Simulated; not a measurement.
# Band edges and screening of 1T-MO₂ layers

How do lattice constant, gap, band edges against the vacuum and out-of-plane screening change with the metal?

**Method.** Plane waves with PAW datasets (the program's set soft_2), PBE with D3(BJ) or D4 dispersion as listed, spin-polarised where a moment is listed. Cell and atoms are relaxed, then single points with 18 Å of vacuum and a dipole correction give the bands along the symmetry path and the vacuum levels; the slope of the dipole p over the fields up to 0.1 V/Å along the normal (atoms held, so electronic screening alone; stronger fields, where run, are left out of the fit) is quoted as p/(ε₀AE), the thickness of a perfect conductor with the same dipole.

Results:

| layer | upper / lower face | dispersion | moment (μB a cell) | a (Å) | gap (eV) | ionisation energy (eV) | affinity (eV) | work function (eV) | vacuum step (eV) | outer atoms apart (Å) | equivalent conductor (Å) |
| --- | --- | --- | --- | --- | --- | --- | --- | --- | --- | --- | --- |
| 1T-SiO2 | O / O | D4 | - | 2.69 | 6.74 | 8.99 | 2.25 | - | 0.00 | 1.84 | 2.72 |
| 1T-NiO2 | O / O | D3 | - | 2.81 | 1.32 | 8.11 | 6.79 | - | 0.00 | 1.89 | 3.06 |
| 1T-MnO2 | O / O | D3 | 3.0 | 2.87 | 1.09 | 7.71 | 6.63 | - | 0.00 | 1.92 | 3.03 |
| 1T-VO2 | O / O | D3 | 1.0 | 2.87 | none | - | - | 6.54 | 0.00 | 2.01 | 3.09 |
| 1T-CrO2 | O / O | D3 | 2.0 | 2.88 | none | - | - | 7.00 | 0.00 | 1.91 | 3.05 |
| 1T-TiO2 | O / O | D3 | - | 2.98 | 2.74 | 8.31 | 5.57 | - | 0.00 | 1.94 | 3.02 |
| 1T-SnO2 | O / O | D3 | - | 3.22 | 2.68 | 8.35 | 5.67 | - | 0.00 | 2.03 | 3.00 |
| 1T-HfO2 | O / O | D3 | - | 3.24 | 4.84 | 7.86 | 3.02 | - | 0.00 | 1.95 | 2.95 |
| 1T-PbO2 | O / O | D3 | - | 3.40 | 1.33 | 8.12 | 6.78 | - | 0.00 | 2.13 | 3.18 |

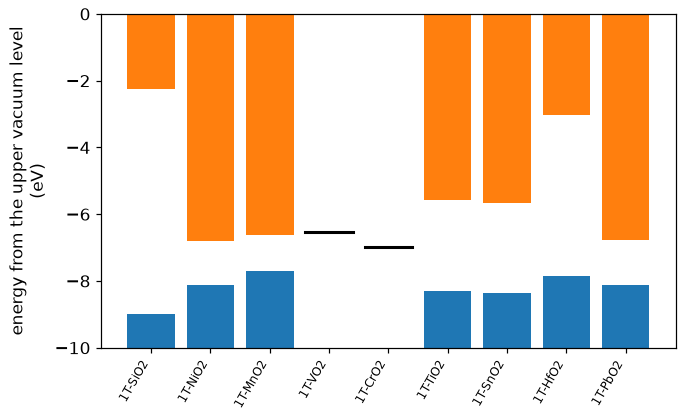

Valence bands (blue), conduction bands (orange) and Fermi levels of gapless layers (black) against the vacuum level above the layer.

**Reading.** The rows are sorted by lattice constant, from 2.69 Å (1T-SiO2) to 3.40 Å (1T-PbO2). 7 of the 9 layers have a gap over 0.05 eV, from 1.09 eV (1T-MnO2) to 6.74 eV (1T-SiO2). The equivalent conductor thickness less the distance between the outer atoms runs from +0.9 to +1.2 Å. The gap shows no steady trend with the lattice constant. Ionisation energies run from 7.71 eV (1T-MnO2) to 8.99 eV (1T-SiO2). The work functions of the gapless layers run from 6.54 eV (1T-VO2) to 7.00 eV (1T-CrO2). 1T-MnO2, 1T-VO2 and 1T-CrO2 keep a moment.

What the numbers leave out: PBE gaps usually lie under quasiparticle gaps, and spin-orbit coupling and excitons are left out. The layers are built from prototypes, and no phonons were run to test their stability; OH-capped layers and open-shell layers run without spin are not listed. In the rows with elements from Sb on, spin-orbit coupling can change gaps by tenths of an eV. D3 and D4 rows are mixed, which blurs small differences in the lattice constant. Spin-polarised layers come from one ferromagnetic start in the smallest cell, without a Hubbard term, so a missing gap can be the functional's fault. The table is a selection: not every member that was run is listed.

Measured cost of this study's runs, whether or not they are used above (3 atoms, cutoff 420 eV), on shared hosts:

| run | level | formula | k-mesh | hardware | runs | wall time |
| --- | --- | --- | --- | --- | --- | --- |
| cell relaxation | PBE-D4 | SiO2 | 18×18×1 | 2 threads of Intel Xeon 6975P-C (Granite Rapids) | 1 | 25 s |
| SCF, bands and DOS | PBE-D4 | SiO2 | 24×24×1 | 2 threads of Intel Xeon 6975P-C (Granite Rapids) | 2 | 18 s each |
| SCF and bands | PBE-D4 | SiO2 | 24×24×1 | 2 threads of Intel Xeon 6975P-C (Granite Rapids) | 4 | 7 to 7.8 s each |
| cell relaxation | PBE-D3(BJ) | NiO2; HfO2 | 12×12×1 | 2 threads of Arm Neoverse V1 | 2 | 29 to 30 s each |
| SCF, bands and DOS | PBE-D3(BJ) | NiO2; HfO2 | 18×18×1 | 2 threads of Arm Neoverse V1 | 2 | 12 to 14 s each |
| SCF and bands | PBE-D3(BJ) | NiO2; HfO2 | 18×18×1 | 2 threads of Arm Neoverse V1 | 4 | 13 to 16 s each |
| cell relaxation | PBE-D3(BJ), spin-polarised | MnO2 | 12×12×1 | 2 threads of Intel Xeon Platinum 8375C at 2.90GHz (Ice Lake) | 1 | 45 s |
| SCF, bands and DOS | PBE-D3(BJ), spin-polarised | MnO2 | 18×18×1 | 2 threads of Intel Xeon Platinum 8375C at 2.90GHz (Ice Lake) | 1 | 19 s |
| SCF and bands | PBE-D3(BJ), spin-polarised | MnO2 | 18×18×1 | 2 threads of Intel Xeon Platinum 8375C at 2.90GHz (Ice Lake) | 2 | 19 s each |
| cell relaxation | PBE-D3(BJ), spin-polarised | VO2 | 12×12×1 | 2 threads of Arm Neoverse V2 | 1 | 44 s |
| SCF, bands and DOS | PBE-D3(BJ), spin-polarised | VO2 | 18×18×1 | 2 threads of Arm Neoverse V2 | 1 | 18 s |
| SCF and bands | PBE-D3(BJ), spin-polarised | VO2 | 18×18×1 | 2 threads of Arm Neoverse V2 | 2 | 16 to 17 s each |
| cell relaxation | PBE-D3(BJ), spin-polarised | CrO2 | 12×12×1 | 2 threads of Arm Neoverse N1 | 1 | 2.1 min |
| SCF, bands and DOS | PBE-D3(BJ), spin-polarised | CrO2 | 18×18×1 | 2 threads of Arm Neoverse N1 | 2 | 66 to 68 s each |
| SCF and bands | PBE-D3(BJ), spin-polarised | CrO2 | 18×18×1 | 2 threads of Arm Neoverse N1 | 3 | 47 to 50 s each |
| cell relaxation | PBE-D3(BJ) | TiO2; SnO2 | 12×12×1 | 2 threads of Arm Neoverse V2 | 2 | 14 to 16 s each |
| SCF, bands and DOS | PBE-D3(BJ) | TiO2; SnO2 | 18×18×1 | 2 threads of Arm Neoverse V2 | 3 | 8.5 to 22 s each |
| SCF and bands | PBE-D3(BJ) | TiO2; SnO2 | 18×18×1 | 2 threads of Arm Neoverse V2 | 6 | 10 to 12 s each |
| relaxation of atoms | PBE-D3(BJ) | SnO2 | 12×12×1 | 2 threads of Arm Neoverse V2 | 2 | 8.8 to 8.9 s each |
| SCF and bands | PBE, spin-orbit | SnO2 | 12×12×1 | 2 threads of Arm Neoverse V2 | 2 | 62 to 63 s each |
| cell relaxation | PBE-D3(BJ) | PbO2 | 12×12×1 | 2 threads of Intel Xeon 6975P-C (Granite Rapids) | 1 | 27 s |
| SCF, bands and DOS | PBE-D3(BJ) | PbO2 | 18×18×1 | 2 threads of Intel Xeon 6975P-C (Granite Rapids) | 1 | 5.2 s |
| SCF and bands | PBE-D3(BJ) | PbO2 | 18×18×1 | 2 threads of Intel Xeon 6975P-C (Granite Rapids) | 2 | 5.7 to 5.8 s each |
